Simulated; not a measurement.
# AlCl2FH2: the cost of one run

Program: an electronic-structure code. Level of theory: RKS B3LYP/def2-mTZVP. These are calculated values, not measurements.

1 further run of the same task is left out (it didn't finish).

## Step 1: The system as given

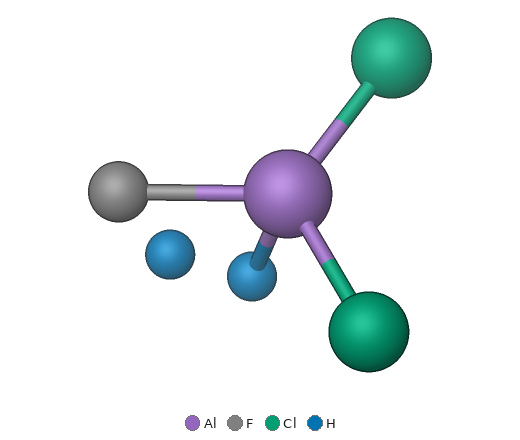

Start, viewed from a chosen angle; aluminium purple, fluorine grey, chlorine teal, hydrogen blue.

Coordinates:

```xyz
6

Al    0.0000    0.0000    0.0000
F     0.0000    0.0000    2.0400
Cl    1.9312    0.0000   -1.1150
Cl   -1.9312    0.0000   -1.1150
H     0.0777   -1.7634    0.5865
H     0.0582   -1.3201    1.5347
```

## Step 2: A restrained relaxation towards end A

Springs on the bonds that form and break draw the guess towards this end; the thresholds are loose.

input.yaml

```yaml
crystal:
  periodic: [false, false, false]
  atoms:
    - { symbol: Al, position_ang: [0.0, 0.0, 0.0] }
    - { symbol: F, position_ang: [0.0, 0.0, 2.04] }
    - { symbol: Cl, position_ang: [1.9312, 0.0, -1.115] }
    - { symbol: Cl, position_ang: [-1.9312, 0.0, -1.115] }
    - { symbol: H, position_ang: [0.0777, -1.7634, 0.5865] }
    - { symbol: H, position_ang: [0.0582, -1.3201, 1.5347] }
basis:
  gaussian: { orbitals: def2-mTZVP }
hamiltonian:
  xc: b3lyp
relax:
  f_tol: 0.15
  max_steps: 25
  restrain:
    - { distance: [0, 4], at: 2.76, k: 30.0 }
    - { distance: [5, 1], at: 2.12, k: 30.0 }
    - { distance: [0, 1], at: 1.69, k: 30.0 }
    - { distance: [5, 4], at: 0.66, k: 30.0 }
```

Launch:

```
> dft run input.yaml --threads 2 --pin off --max-ram 3072MiB --backend cpu --events-out ev --progress --plain --runs-dir out
```

**Question.** How long does this run take on 2 threads of Arm Neoverse V1, shared host, and how much memory does it need?

About 16 s, with a peak of 0.17 GiB.
